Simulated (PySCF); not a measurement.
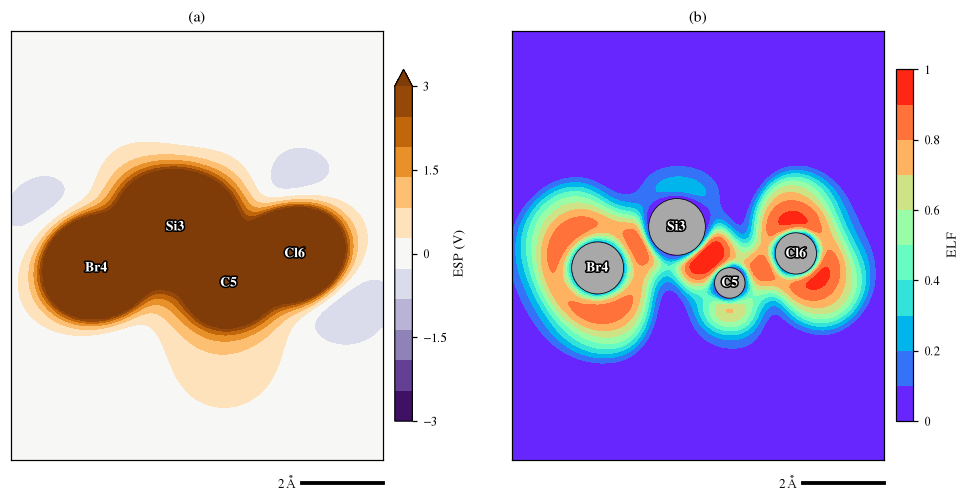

Figure. CH6BrClOSi2. (a) electrostatic potential; (b) ELF on the plane of atoms Br4, Si3 and C5. Grey discs cover the atomic cores in the ELF map.

Geometry: GFN2-xTB.

The calculation used PySCF 2.14.0, CAM-B3LYP/def2-SVPD, SCF density, gas phase.

```yaml
atoms:
  - { symbol: Si, position_ang: [2.0638, 0.6932, -0.3325] }
  - { symbol: O, position_ang: [0.7659, -0.3031, -0.2242] }
  - { symbol: Si, position_ang: [-0.5220, -1.0394, 0.3674] }
  - { symbol: Br, position_ang: [0.0895, -2.0460, 2.2320] }
  - { symbol: C, position_ang: [-1.8681, 0.2043, 0.8641] }
  - { symbol: Cl, position_ang: [-2.3853, 1.1198, -0.5818] }
  - { symbol: H, position_ang: [2.9525, 0.3073, 0.7587] }
  - { symbol: H, position_ang: [2.5804, 0.3949, -1.6618] }
  - { symbol: H, position_ang: [1.5440, 2.0488, -0.1804] }
  - { symbol: H, position_ang: [-0.9427, -2.0329, -0.5965] }
  - { symbol: H, position_ang: [-2.7549, -0.2831, 1.2642] }
  - { symbol: H, position_ang: [-1.5219, 0.9355, 1.5943] }
```

What does the map show?

Atoms in the plane: Si, Br, C and Cl. C–Cl (1.79 Å): the ELF peaks at about 0.90 between the atoms: localised, covalent bonding. C–Si (1.90 Å): the ELF peaks at about 1 between the atoms: a shared electron pair. Si–Br (2.21 Å): the ELF peaks at about 0.90 between the atoms, as expected for a shared but strongly polarised pair. The ELF also peaks beside Br4 and Cl6, away from the bonds: lone-pair regions. Outside the dense part of the molecule the potential is most negative (−0.6 V) near Cl6.

Cost: the TDDFT CAM-B3LYP/def2-SVPD run behind this (12 atoms in its input) took 74 s on one thread of Intel Xeon Platinum 8375C, with a peak memory of 0.95 GiB. The host was shared with other jobs.
